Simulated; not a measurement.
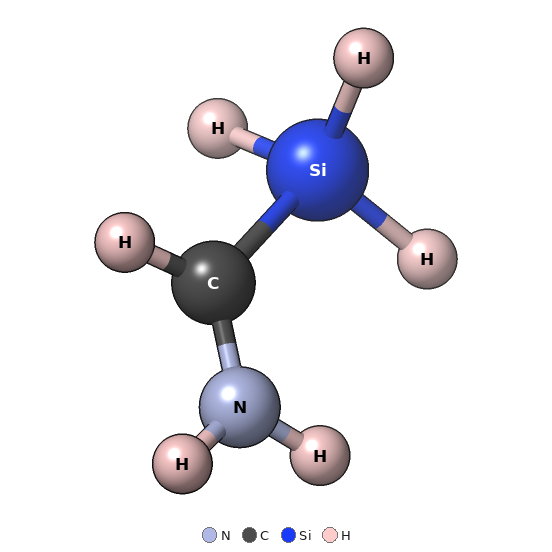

Charge +1, singlet. Computed geometry: PBE0-D4/def2-TZVP optimisation. No frequency run is at hand to confirm it as a minimum. Level of theory: RKS PBE0-D4/def2-TZVP.

Computed properties:

The species is CH6NSi(+).
- dispersion correction: −9.0 kJ/mol

Run time: the PBE0-D4/def2-TZVP run behind this (9 atoms in its input) took 16 s (wall time) on 2 threads of Arm Neoverse V2. The host was shared, and the program was a development build.
